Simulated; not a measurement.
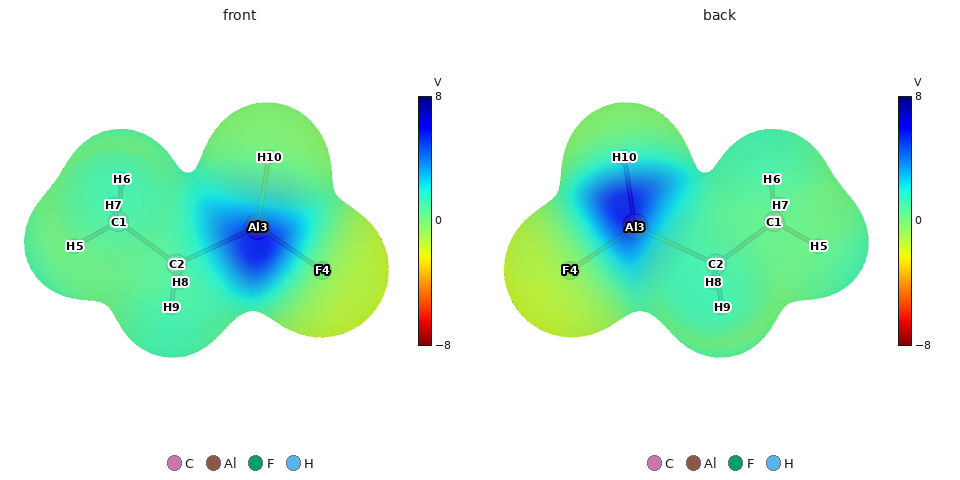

*C₂H₆AlF. The electrostatic potential painted on the density surface at 0.004 e/bohr³, seen from the front and from behind; red is negative and blue positive.*

Geometry: r2SCAN-D4/def2-SVP.

Theory: isolated molecule in a Gaussian basis; Kohn-Sham density functional theory, functional PBE0.

```yaml
atoms:
  - { symbol: C, position_ang: [-0.9146, 1.2546, -0.3527] }
  - { symbol: C, position_ang: [-1.6120, 0.1647, -1.1773] }
  - { symbol: Al, position_ang: [-0.4725, -0.8784, -2.3690] }
  - { symbol: F, position_ang: [-1.1897, -2.0545, -3.3163] }
  - { symbol: H, position_ang: [-1.6192, 1.7973, 0.2997] }
  - { symbol: H, position_ang: [-0.4265, 2.0071, -0.9941] }
  - { symbol: H, position_ang: [-0.1287, 0.8384, 0.2993] }
  - { symbol: H, position_ang: [-2.4259, 0.6016, -1.7888] }
  - { symbol: H, position_ang: [-2.1363, -0.5486, -0.5108] }
  - { symbol: H, position_ang: [1.0961, -0.7226, -2.5334] }
```

Describe the electrostatic potential map.

Answer. The most negative region (about −1.6 V) lies over F4, the most positive (about +6.1 V) over Al3.

What dipole moment does the calculation give?

Answer. Its dipole moment is 1.98 D.

Cost: the run behind this (10 atoms in its input) took 9.3 s of wall time on one thread of Arm Neoverse V2. Command: `dft run input.yaml --threads 1 --pin off --max-ram 2610MiB --events-out events.jsonl --progress --plain --runs-dir runs`. The host was shared, and the program was a development build.
